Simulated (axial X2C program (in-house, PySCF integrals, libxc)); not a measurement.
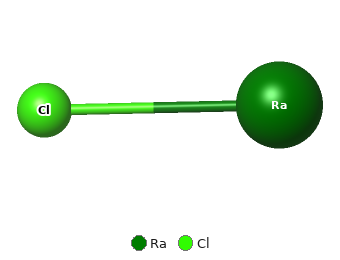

*The molecule at the reference distance of 2.777 Å.*

# Run report: RaCl, relativistic diatomic calculation

System: RaCl, single determinant with Ω = 5/2 (not the lowest found). The distance is the PBE0 minimum at charge 0.
Method: expectation values, HF and Kohn-Sham, two-component X2C with atomic mean-field Coulomb and Gaunt terms, Ra dyall-cv3z, Cl dyall-av3z (cores contracted) (axial X2C program (in-house, PySCF integrals, libxc)).

**The input**
```
{"zs": [88, 17], "q": 0, "bas": ["dyall-cv3z", "dyall-av3z"], "r0": 3.0, "levels": ["PBE0", "HF", "r2SCAN", "BP86", "LDA"], "nst": 3}
```

The line is the task of a batch: nuclear charges, charge, bases, the levels to run, a first guess of the distance and further settings. This report covers the levels named above. The log is that of the reference distance, started from orbitals converged before.

The run was one of a batch that the task file lists, launched with:
```bash
python <driver script> task.json out
```

**Log**
```
two-component X2C + atomic mean field  PBE0
basis functions 241  fitting functions 1246  grid points 5084
iter        total energy     max residual
   1     -25460.783890591     2.43e-05
   2     -25460.783890591     1.85e-06
converged
one-electron -35194.55594905  Coulomb 9951.05419594  exact exchange -117.22082275  xc functional -359.03827689  nuclear repulsion 285.07349929  atomic mean-field constant -26.09653714
```

**Expectation values by level of theory**

```csv
quantity,PBE0,HF,r2SCAN,BP86,LDA
effective field for an electron dipole moment (GV/cm),−0.144,0.785,−1.38,−0.433,−0.166
field gradient at the first nucleus (a.u.),−1.80,−2.33,−2.10,−1.68,−1.58
field gradient at the second nucleus (a.u.),0.126,−0.0625,0.0742,0.155,0.173
"A∥/gI, first nucleus (MHz)",−93.5,−258,−53.4,−13.7,13.5
"A∥/gI, second nucleus (MHz)",−0.319,−1.53,−0.115,0.299,−0.0194
```

Each column comes from one determinant, in a basis with contracted cores. The levels disagree widely: the effective field runs from −1.38 to 0.785 GV/cm, A∥/gI at the first nucleus runs from −258 to 13.5 MHz and the field gradient at the second nucleus runs from −0.0625 to 0.173 a.u. They may not all have settled in the same state, and these values aren't reliable properties of the molecule.

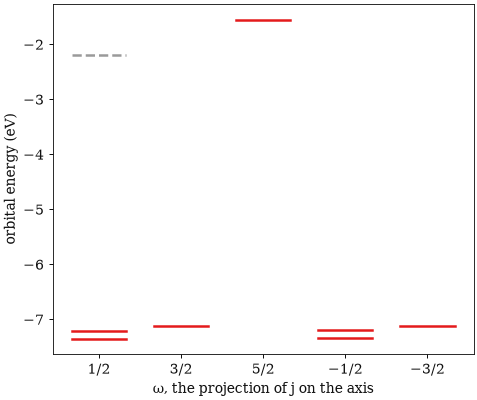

*Orbital energies (PBE0) near the frontier at 2.78 Å, filled (solid) and empty (dashed).*

The highest filled spinor (5/2; 98 % Ra d) lies at −1.55 eV, the lowest empty one (1/2; 76 % Ra s, 9 % Ra p) at −2.19 eV.

**Results in brief**

```tsv
quantity	value
outcome	converged; the levels of theory disagree widely
hardware	1 thread of Arm Neoverse V1, 24 GiB of memory available, shared host
wall time	4.6 s
peak memory	0.5 GiB
```
